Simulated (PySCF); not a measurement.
# C6H6F+: runs on many settings

Which settings matter for C6H6F+ (`C=C(C)c1[cH+]c1F`)?

Computed with PySCF 2.14.0, with density-fitted response routines of our own, on a single molecule, in the gas phase or a continuum. Atoms count from 0, in the outputs and in this text.

### Step 1. The starting structure

13 atoms, charge 1, multiplicity 1; geometry from: GFN2-xTB.

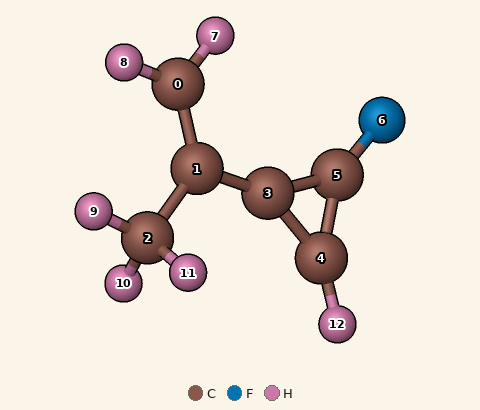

As it starts; carbon brown, fluorine blue, hydrogen pink, atoms numbered.

### Step 2. Shielding tensors: PBE0/pcSseg-1

What the job is given:

```
{"job": {"kind": "nmr", "xc": "PBE0", "basis": "pcSseg-1"}, "charge": 1, "multiplicity": 1}
C      1.476176     0.874595    -0.531145
C      0.352845     0.123179    -0.451861
C     -0.248150    -0.617432    -1.602126
C     -0.297149     0.023182     0.792385
C     -1.351660    -0.485739     1.583377
C     -0.411818     0.311336     2.159696
F      0.042838     0.895450     3.190224
H      1.882517     1.400659     0.318260
H      2.009358     0.974286    -1.463427
H      0.352691    -0.487850    -2.496639
H     -0.315095    -1.680346    -1.377361
H     -1.255391    -0.257136    -1.803471
H     -2.241550    -1.073696     1.664359
```

Method: GIAO PBE0/pcSseg-1 NMR shielding, non-relativistic, gas phase.

Started as:

```
OMP_NUM_THREADS=1 python probes_run.py task.json out
```

The driver reads the jobs from task.json and runs them one after another.

The log of the run:

```text
coarse grid: 11328 points
cycle   1  E = -331.1791224627  dE =  1.537e+00  |g| = 5.022e-01  |ddm| = 3.379e+00
cycle   2  E = -331.1115827438  dE =  6.754e-02  |g| = 7.625e-01  |ddm| = 1.229e+00
cycle   3  E = -331.2371667577  dE = -1.256e-01  |g| = 1.018e-01  |ddm| = 6.776e-01
cycle   4  E = -331.2387361878  dE = -1.569e-03  |g| = 5.456e-02  |ddm| = 1.229e-01
cycle   5  E = -331.2394259887  dE = -6.898e-04  |g| = 1.578e-02  |ddm| = 6.258e-02
cycle   6  E = -331.2394853089  dE = -5.932e-05  |g| = 3.950e-03  |ddm| = 1.692e-02
cycle   7  E = -331.2394887342  dE = -3.425e-06  |g| = 4.697e-04  |ddm| = 2.857e-03
final grid: 111088 points
cycle   8  E = -331.2871903488  dE = -2.956e-05  |g| = 6.479e-03  |ddm| = 3.620e-02
cycle   9  E = -331.2871888189  dE =  1.530e-06  |g| = 7.218e-03  |ddm| = 1.124e-02
cycle  10  E = -331.2872008476  dE = -1.203e-05  |g| = 1.485e-03  |ddm| = 6.891e-03
cycle  11  E = -331.2872012200  dE = -3.723e-07  |g| = 2.098e-04  |ddm| = 1.408e-03
cycle  12  E = -331.2872012277  dE = -7.773e-09  |g| = 1.170e-04  |ddm| = 3.026e-04
cycle  13  E = -331.2872012314  dE = -3.620e-09  |g| = 3.018e-05  |ddm| = 1.246e-04
cycle  14  E = -331.2872012316  dE = -2.277e-10  |g| = 6.415e-06  |ddm| = 2.812e-05
converged SCF energy = -331.2872012316

GIAO shielding tensors (ppm)
atom      isotropic    diamagn.    paramagn.     s11        s22        s33       span
  0 C        4.035     252.336    -248.301   -118.452    -19.387    149.944    268.396
  1 C       53.641     259.817    -206.176    -50.812     45.783    165.953    216.765
  2 C      165.624     244.674     -79.050    154.005    155.723    187.145     33.140
  3 C       19.323     251.982    -232.660   -114.798     11.005    161.761    276.559
  4 C       38.475     254.907    -216.432    -84.563     19.938    180.050    264.613
  5 C        6.990     257.674    -250.684    -60.363    -16.261     97.593    157.955
  6 F      236.855     466.677    -229.822     15.098    168.044    527.424    512.326
  7 H       23.591      29.928      -6.336     19.102     23.568     28.104      9.002
  8 H       23.333      28.823      -5.490     18.890     23.377     27.730      8.840
  9 H       28.795      28.020       0.775     24.546     27.163     34.676     10.130
 10 H       29.017      27.930       1.087     25.147     27.215     34.689      9.542
 11 H       28.981      27.828       1.153     25.168     27.055     34.720      9.551
 12 H       23.179      30.133      -6.955     22.029     23.536     23.971      1.942
```

Run time: 20 s. Hardware: 1 thread, shared host.

Shifts follow as δ = σ(reference) − σ, with reference shieldings (ppm) from runs at the same level and on the same kind of geometry: ¹H TMS 31.72, ¹³C TMS 186.9, ¹⁹F CFCl3 170.9. The references are single molecules in the gas phase, so shifts against H2O, NH3, PH3, H3PO4 or CFCl3 are not on the usual liquid scales and can be off by tens of ppm. Atoms listed in one row are averaged.

| atoms | σ (ppm) | δ (ppm) |
| --- | --- | --- |
| C0 | 4.0 | 182.9 |
| C5 | 7.0 | 179.9 |
| C3 | 19.3 | 167.6 |
| C4 | 38.5 | 148.4 |
| C1 | 53.6 | 133.3 |
| C2 | 165.6 | 21.3 |
| H12 | 23.18 | 8.54 |
| H8 | 23.33 | 8.38 |
| H7 | 23.59 | 8.13 |
| H9, H10, H11 | 28.93 | 2.79 |
| F6 | 236.9 | -65.9 |

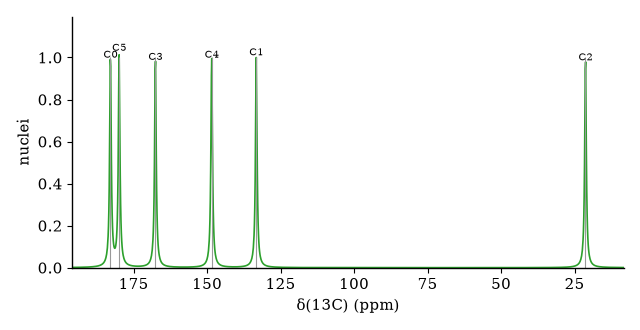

¹³C lines at the computed shifts, without couplings. Lines are broadened to a width of 0.65 ppm (Lorentzian).

The run also stored atomic charges by several schemes (e):

| atoms | Mulliken | IAO | Hirshfeld | ESP fit |
| --- | --- | --- | --- | --- |
| C0 | 0.08 | -0.16 | 0.03 | -0.27 |
| C1 | -0.47 | -0.02 | 0.03 | 0.15 |
| C2 | -0.11 | -0.43 | -0.10 | -0.49 |
| C3 | 0.17 | 0.14 | 0.12 | 0.11 |
| C4 | 0.01 | -0.03 | 0.10 | -0.04 |
| C5 | 0.43 | 0.44 | 0.22 | 0.34 |
| F6 | -0.10 | -0.12 | 0.05 | -0.01 |

Mulliken charges:

C0 0.08; C1 -0.47; C2 -0.11; C3 0.17; C4 0.01; C5 0.43; F6 -0.10; H7 0.17; H8 0.18; H9 0.16; H10 0.16; H11 0.16; H12 0.16

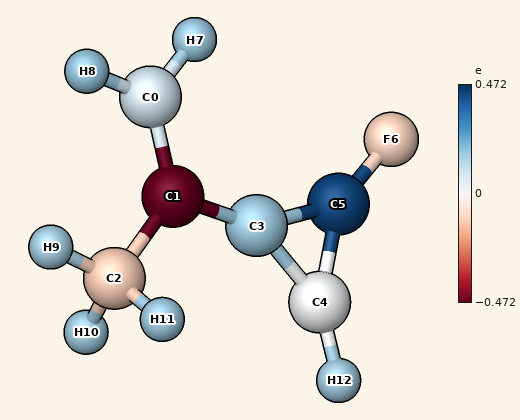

Mulliken charges, as colours on the atoms.

Mayer bond orders: C0–C1 1.79, C1–C2 1.06, C1–C3 1.07, C3–C4 1.00, C4–C5 1.38, C5–F6 1.18, C5–C3 1.19.

Ring of atoms C3, C4, C5: NICS(0) -26.7, NICS(1) -10.8, NICS(1)zz -16.5 ppm (means of both faces).

In rings of three or four atoms NICS is ruled by the nearby σ bonds, so it says little on aromaticity.

The fields below are evaluated on a grid from the run's orbitals.

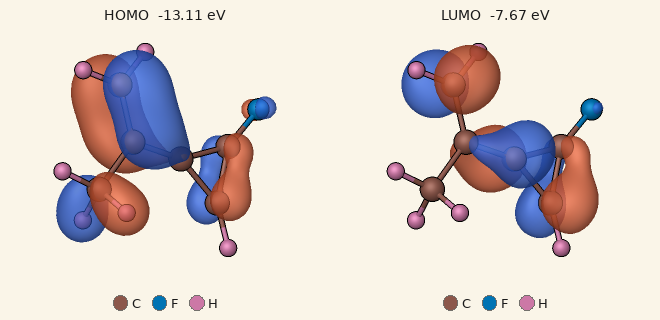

PBE0/pcSseg-1 orbitals near the gap, drawn at the value that encloses 70 % of each; the two colours are the two signs.

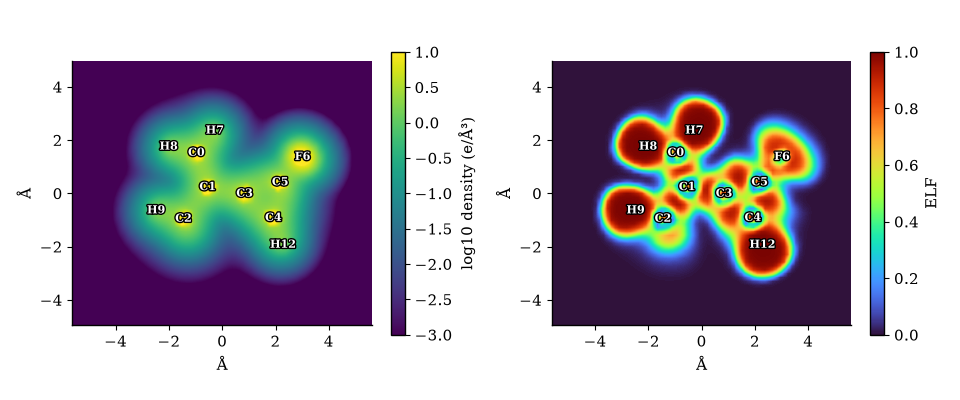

Density (left) and ELF (right) in a plane through or near 11 of the atoms.

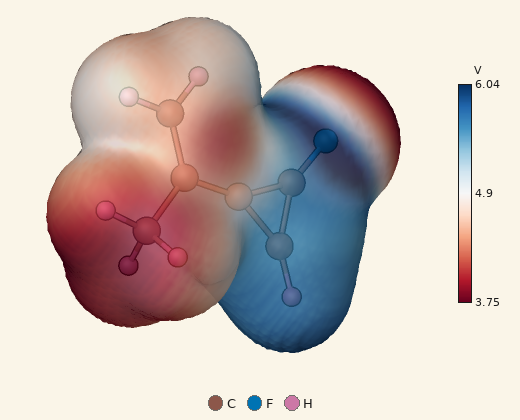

The potential that a unit positive charge feels on the 0.002 e/bohr³ surface, from 3.75 V near F6 to 6.04 V near C5.

### Step 3. TDDFT and polarisability: PBE0/def2-SVPD

Settings changed since step 2:

```diff
@@ -1,2 +1,2 @@
-{"job": {"kind": "nmr", "xc": "PBE0", "basis": "pcSseg-1"}, "charge": 1, "multiplicity": 1}
+{"job": {"kind": "uv", "xc": "PBE0", "basis": "def2-SVPD", "nstates": 6, "ntriplets": 2}, "charge": 1, "multiplicity": 1}
 C      1.476176     0.874595    -0.531145
```

Method: TDDFT PBE0/def2-SVPD, vertical, gas phase, core orbitals frozen in the response.

The log of the run:

```text
coarse grid: 11328 points
cycle   1  E = -330.9921923016  dE =  1.479e+00  |g| = 4.834e-01  |ddm| = 6.956e+00
cycle   2  E = -330.9307860348  dE =  6.141e-02  |g| = 7.188e-01  |ddm| = 2.119e+00
cycle   3  E = -331.0491204444  dE = -1.183e-01  |g| = 1.008e-01  |ddm| = 1.145e+00
cycle   4  E = -331.0507888989  dE = -1.668e-03  |g| = 5.311e-02  |ddm| = 2.098e-01
cycle   5  E = -331.0514568114  dE = -6.679e-04  |g| = 1.614e-02  |ddm| = 1.109e-01
cycle   6  E = -331.0515213428  dE = -6.453e-05  |g| = 3.759e-03  |ddm| = 3.404e-02
cycle   7  E = -331.0515245303  dE = -3.187e-06  |g| = 3.894e-04  |ddm| = 5.721e-03
final grid: 111088 points
cycle   8  E = -331.0992577503  dE = -2.749e-05  |g| = 6.305e-03  |ddm| = 1.128e-01
cycle   9  E = -331.0992558845  dE =  1.866e-06  |g| = 7.118e-03  |ddm| = 2.754e-02
cycle  10  E = -331.0992678654  dE = -1.198e-05  |g| = 1.422e-03  |ddm| = 1.303e-02
cycle  11  E = -331.0992682454  dE = -3.800e-07  |g| = 2.117e-04  |ddm| = 2.002e-03
cycle  12  E = -331.0992682549  dE = -9.451e-09  |g| = 1.078e-04  |ddm| = 6.003e-04
cycle  13  E = -331.0992682580  dE = -3.133e-09  |g| = 2.853e-05  |ddm| = 2.279e-04
cycle  14  E = -331.0992682582  dE = -2.086e-10  |g| = 6.163e-06  |ddm| = 5.667e-05
converged SCF energy = -331.0992682582

Static polarisability (au): isotropic 64.776, principal 39.220 67.349 87.758

Singlet excitations
state   eV       nm        f      main configurations
  1   5.1686    239.9   0.32497   H->L 0.97
  2   5.7328    216.3   0.00248   H->L+1 0.98
  3   5.9058    209.9   0.00005   H-1->L 0.90, H-2->L 0.08
  4   6.3387    195.6   0.00005   H-2->L 0.89, H-1->L 0.08
  5   6.8019    182.3   0.00062   H-4->L 0.93
  6   7.0836    175.0   0.00001   H-1->L+1 0.84, H-5->L+1 0.09

Triplet excitations (Tamm-Dancoff, eV): 2.9333 4.9804
```

It took 27 s on 1 thread, shared host.

The orbitals next to the gap, with their largest atomic shares:

| orbital | eV | atoms |
| --- | --- | --- |
| HOMO−3 | -16.06 | C2 32 %, H11 12 %, H10 12 % |
| HOMO−2 | -15.39 | C2 39 %, C0 13 %, H9 12 % |
| HOMO−1 | -15.24 | C2 23 %, C1 15 %, C3 13 % |
| HOMO | -13.11 | C1 30 %, C0 28 %, C2 11 % |
| LUMO | -7.66 | C3 28 %, C0 28 %, C4 17 % |
| LUMO+1 | -6.37 | C5 37 %, C4 34 %, F6 12 % |
| LUMO+2 | -4.21 | C5 36 %, F6 16 %, C3 16 % |

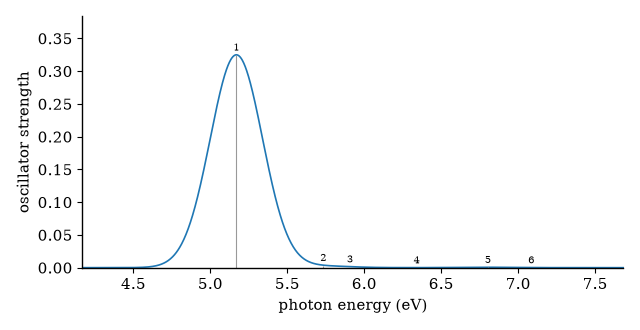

Absorption spectrum from the 6 singlet states computed; above the last one it falls off for lack of states. Lines are broadened to a width of 0.40 eV (Gaussian).

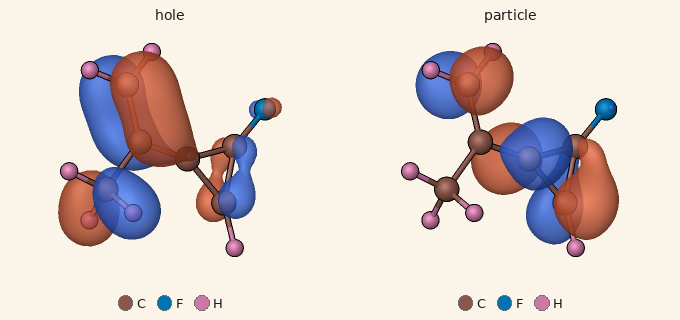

Leading natural transition orbitals of singlet state 1: the electron leaves the hole (left) for the particle orbital (right).

Further results of this job:

| property | computed |
| --- | --- |
| polarisability (Å³) | 9.60 |
| HOMO–LUMO gap (eV) | 5.46 |
| −ε(HOMO) (eV) | 13.11 |

### Step 4. Excited states and response: BHandHLYP/pcJ-1

Settings changed since step 3:

```diff
@@ -1,2 +1,2 @@
-{"job": {"kind": "uv", "xc": "PBE0", "basis": "def2-SVPD", "nstates": 6, "ntriplets": 2}, "charge": 1, "multiplicity": 1}
+{"job": {"kind": "uv", "xc": "BHandHLYP", "basis": "pcJ-1", "nstates": 25, "ntriplets": 0, "tda": true, "scf": {"guess": "1e", "damp": 2.0, "max_cycle": 91}}, "charge": 1, "multiplicity": 1}
 C      1.476176     0.874595    -0.531145
```

With the program's defaults for keys left out, this is: TDA BHandHLYP/pcJ-1, vertical, gas phase, core orbitals frozen in the response.

The log of the run:

```text
damping 2.00 in the first 6 cycles
final grid: 111088 points
cycle   1  E = -203.3046850343  dE =  3.308e+01  |g| = 1.385e+01  |ddm| = 7.824e+01
cycle   2  E = 219.0055558412  dE =  4.223e+02  |g| = 2.397e+01  |ddm| = 7.090e+01
cycle   3  E = 534.6670050171  dE =  3.157e+02  |g| = 4.040e+01  |ddm| = 5.297e+01
cycle   4  E = 1534.9489811220  dE =  1.000e+03  |g| = 4.888e+01  |ddm| = 6.989e+01
cycle   5  E = 1567.0021720243  dE =  3.205e+01  |g| = 7.197e+01  |ddm| = 6.608e+00
cycle   6  E = -111.6479902422  dE = -1.679e+03  |g| = 3.286e+01  |ddm| = 3.459e+01
cycle   7  E = -107.4232035397  dE =  4.225e+00  |g| = 2.272e+01  |ddm| = 2.131e+01
cycle   8  E = -258.1621178870  dE = -1.507e+02  |g| = 1.109e+01  |ddm| = 2.706e+01
cycle   9  E = -224.4084968206  dE =  3.375e+01  |g| = 1.155e+01  |ddm| = 3.118e+01
cycle  10  E = -310.8281986946  dE = -8.642e+01  |g| = 6.364e+00  |ddm| = 5.491e+01
cycle  11  E = -327.4155342065  dE = -1.659e+01  |g| = 3.672e+00  |ddm| = 5.066e+01
cycle  12  E = -330.6287274753  dE = -3.213e+00  |g| = 1.813e+00  |ddm| = 4.373e+00
cycle  13  E = -331.3610461478  dE = -7.323e-01  |g| = 7.102e-01  |ddm| = 2.186e+00
cycle  14  E = -331.4882283492  dE = -1.272e-01  |g| = 3.366e-01  |ddm| = 8.012e-01
cycle  15  E = -331.5054783467  dE = -1.725e-02  |g| = 1.935e-01  |ddm| = 3.541e-01
cycle  16  E = -331.5169832997  dE = -1.150e-02  |g| = 4.905e-02  |ddm| = 2.106e-01
cycle  17  E = -331.5175427707  dE = -5.595e-04  |g| = 1.749e-02  |ddm| = 4.944e-02
cycle  18  E = -331.5176112780  dE = -6.851e-05  |g| = 7.534e-03  |ddm| = 2.096e-02
cycle  19  E = -331.5176258309  dE = -1.455e-05  |g| = 2.390e-03  |ddm| = 9.018e-03
cycle  20  E = -331.5176276332  dE = -1.802e-06  |g| = 8.715e-04  |ddm| = 3.979e-03
cycle  21  E = -331.5176278324  dE = -1.992e-07  |g| = 1.866e-04  |ddm| = 1.465e-03
cycle  22  E = -331.5176278428  dE = -1.040e-08  |g| = 5.253e-05  |ddm| = 2.409e-04
cycle  23  E = -331.5176278435  dE = -6.903e-10  |g| = 3.491e-05  |ddm| = 6.745e-05
cycle  24  E = -331.5176278437  dE = -2.415e-10  |g| = 1.001e-05  |ddm| = 3.418e-05
converged SCF energy = -331.5176278437

Static polarisability (au): isotropic 59.671, principal 30.976 62.357 85.679

Singlet excitations
state   eV       nm        f      main configurations
  1   5.8312    212.6   0.62546   H->L 0.95
  2   6.6459    186.6   0.00004   H-1->L 0.88
  3   6.6772    185.7   0.00535   H->L+1 0.98
  4   7.3375    169.0   0.00058   H-4->L 0.85
  5   7.4093    167.3   0.00007   H-2->L 0.80, H-5->L 0.09
  6   7.6921    161.2   0.00000   H-1->L+1 0.65, H-5->L+1 0.24
  7   8.3649    148.2   0.15843   H-3->L 0.96
  8   8.6036    144.1   0.00018   H-5->L 0.54, H-4->L+1 0.17
  9   8.9405    138.7   0.00039   H->L+2 0.85
 10   9.0477    137.0   0.00571   H-4->L+1 0.25, H-5->L 0.24, H-7->L 0.14
 11   9.3101    133.2   0.20983   H->L+3 0.73, H-6->L 0.22
 12   9.6351    128.7   0.01665   H-7->L 0.44, H-6->L 0.17, H-2->L+1 0.10
 13   9.6407    128.6   0.04033   H-6->L 0.51, H-7->L 0.15, H->L+3 0.13
 14   9.7364    127.3   0.22052   H-3->L+1 0.70, H-6->L+1 0.12
 15   9.8154    126.3   0.01545   H->L+4 0.49, H->L+5 0.37
 16   9.8647    125.7   0.00013   H-2->L+1 0.76, H-4->L+1 0.10
 17  10.0701    123.1   0.00379   H->L+5 0.53, H->L+4 0.34
 18  10.3331    120.0   0.00003   H-5->L+1 0.41, H-1->L+1 0.27, H-4->L+1 0.17
 19  10.4701    118.4   0.00477   H->L+6 0.58, H->L+7 0.18
 20  10.7462    115.4   0.00009   H-8->L 0.63
 21  10.8414    114.4   0.02451   H->L+7 0.52, H->L+8 0.29, H->L+6 0.14
 22  11.0215    112.5   0.01029   H-6->L+1 0.72, H-3->L+1 0.19
 23  11.0533    112.2   0.01242   H->L+8 0.29, H-1->L+3 0.29, H->L+7 0.12
 24  11.1357    111.3   0.00047   H-1->L+3 0.48, H->L+8 0.25
 25  11.1942    110.8   0.03840   H-1->L+2 0.61, H-5->L+2 0.11
```

Run time: 46 s. Hardware: 1 thread, shared host.

Despite a poor start guess and a damping factor outside the range 0 to 1, the SCF converged in 24 cycles.

Key values: HOMO -13.95 eV, LUMO -6.53 eV; lowest singlet 5.83 eV.

### Step 5. Shielding tensors: mPW1PW91/pcJ-1

Settings changed since step 4:

```diff
@@ -1,2 +1,2 @@
-{"job": {"kind": "uv", "xc": "BHandHLYP", "basis": "pcJ-1", "nstates": 25, "ntriplets": 0, "tda": true, "scf": {"guess": "1e", "damp": 2.0, "max_cycle": 91}}, "charge": 1, "multiplicity": 1}
+{"job": {"kind": "nmr", "xc": "mPW1PW91", "basis": "pcJ-1", "pop": false, "scf": {"aux": "def2-qzvpp-jkfit"}}, "charge": 1, "multiplicity": 1}
 C      1.476176     0.874595    -0.531145
```

Method: GIAO mPW1PW91/pcJ-1 NMR shielding, non-relativistic, gas phase.

The log of the run:

```text
final grid: 111088 points
cycle   1  E = -331.5627865378  dE =  1.502e+00  |g| = 5.242e-01  |ddm| = 3.153e+00
cycle   2  E = -331.4937292845  dE =  6.906e-02  |g| = 7.828e-01  |ddm| = 1.118e+00
cycle   3  E = -331.6219919299  dE = -1.283e-01  |g| = 1.090e-01  |ddm| = 6.257e-01
cycle   4  E = -331.6236152034  dE = -1.623e-03  |g| = 6.169e-02  |ddm| = 1.206e-01
cycle   5  E = -331.6244822850  dE = -8.671e-04  |g| = 1.716e-02  |ddm| = 6.222e-02
cycle   6  E = -331.6245514955  dE = -6.921e-05  |g| = 4.255e-03  |ddm| = 1.682e-02
cycle   7  E = -331.6245553356  dE = -3.840e-06  |g| = 5.463e-04  |ddm| = 2.864e-03
cycle   8  E = -331.6245553699  dE = -3.435e-08  |g| = 4.344e-04  |ddm| = 7.580e-04
cycle   9  E = -331.6245554109  dE = -4.098e-08  |g| = 5.170e-05  |ddm| = 3.520e-04
cycle  10  E = -331.6245554115  dE = -6.136e-10  |g| = 1.672e-05  |ddm| = 6.190e-05
converged SCF energy = -331.6245554115

GIAO shielding tensors (ppm)
atom      isotropic    diamagn.    paramagn.     s11        s22        s33       span
  0 C        2.196     253.414    -251.218   -121.490    -21.561    149.639    271.129
  1 C       50.893     255.670    -204.776    -54.578     42.940    164.317    218.894
  2 C      165.552     244.769     -79.217    154.006    155.196    187.454     33.448
  3 C       16.567     245.350    -228.783   -119.044      7.819    160.928    279.972
  4 C       37.121     259.851    -222.730    -85.516     17.700    179.179    264.695
  5 C        5.817     258.866    -253.048    -62.578    -17.143     97.173    159.751
  6 F      238.389     468.278    -229.889     17.397    170.279    527.490    510.093
  7 H       23.717      29.724      -6.007     19.374     23.671     28.105      8.731
  8 H       23.445      29.513      -6.069     19.129     23.465     27.740      8.611
  9 H       28.963      28.886       0.077     24.650     27.405     34.835     10.186
 10 H       29.193      28.080       1.114     25.290     27.390     34.899      9.608
 11 H       29.156      28.006       1.150     25.314     27.227     34.927      9.612
 12 H       23.252      29.233      -5.981     22.112     23.516     24.128      2.016
```

Wall time 22 s (1 thread, shared host).

Key values: δ C0 184.4, C5 180.8, C3 170.1, C4 149.5, H12 8.61, H8 8.42 ppm.

[end of part 1 of 2]
